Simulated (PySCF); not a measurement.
```yaml
atoms:
  - { symbol: C, position_ang: [-1.4537, -1.4390, 0.5485] }
  - { symbol: Si, position_ang: [-0.3049, -0.0178, 0.1037] }
  - { symbol: C, position_ang: [-0.5767, 1.8193, 0.4209] }
  - { symbol: C, position_ang: [1.3912, -0.5116, -0.5534] }
  - { symbol: S, position_ang: [2.0010, -0.5861, 1.2046] }
  - { symbol: H, position_ang: [-2.2224, -1.1269, 1.2549] }
  - { symbol: H, position_ang: [-1.9633, -1.8311, -0.3318] }
  - { symbol: H, position_ang: [-0.9038, -2.2651, 1.0020] }
  - { symbol: H, position_ang: [-1.4993, 2.1601, -0.0462] }
  - { symbol: H, position_ang: [-0.6658, 2.0326, 1.4863] }
  - { symbol: H, position_ang: [0.2334, 2.4335, 0.0240] }
  - { symbol: H, position_ang: [1.9814, 0.1876, -1.1346] }
  - { symbol: H, position_ang: [1.4848, -1.5071, -0.9774] }
  - { symbol: H, position_ang: [2.4974, 0.6511, 1.2562] }
```

Geometry: GFN2-xTB.

All numbers below come from PBE0/pcSseg-1, SCF density, gas phase, non-relativistic (PySCF).

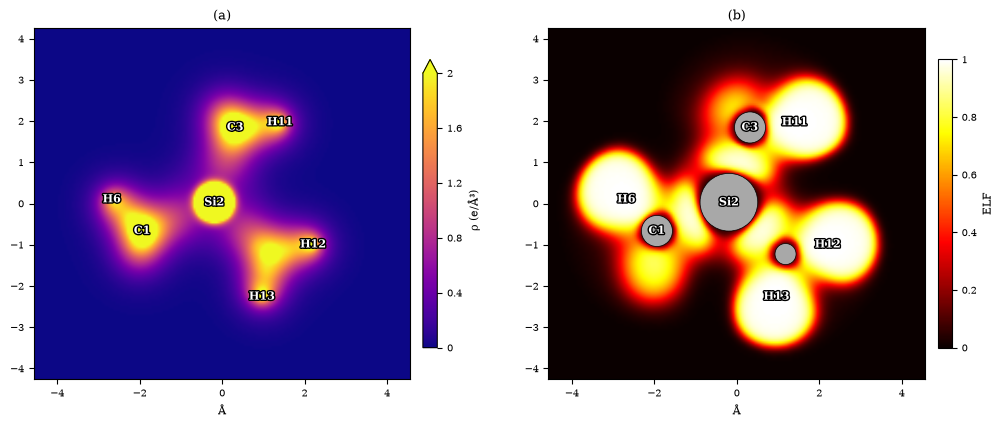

C3H9SSi (charge +1). (a) electron density; (b) ELF on the plane of atoms Si2, C3 and H11. Grey discs cover the atomic cores in the ELF map.

What do the fields say about this system?

The plane passes through C, Si and H nuclei.
C–Si (1.88 Å): the density is about 0.95 e/Å³ at the midpoint; the ELF peaks at about 0.95 between the atoms: localised, covalent bonding.
C–H (1.09 Å): ρ is about 2 e/Å³ halfway; the ELF climbs to about 1 towards the hydrogen, as it does in any bond to H: a covalent bond by its length.

Run time: the PBE0/pcSseg-1 NMR shielding run behind this (14 atoms in its input) took 9.7 s of wall time on one thread of AMD EPYC 9R45, with a peak memory of 0.71 GiB. The host was shared with other jobs.
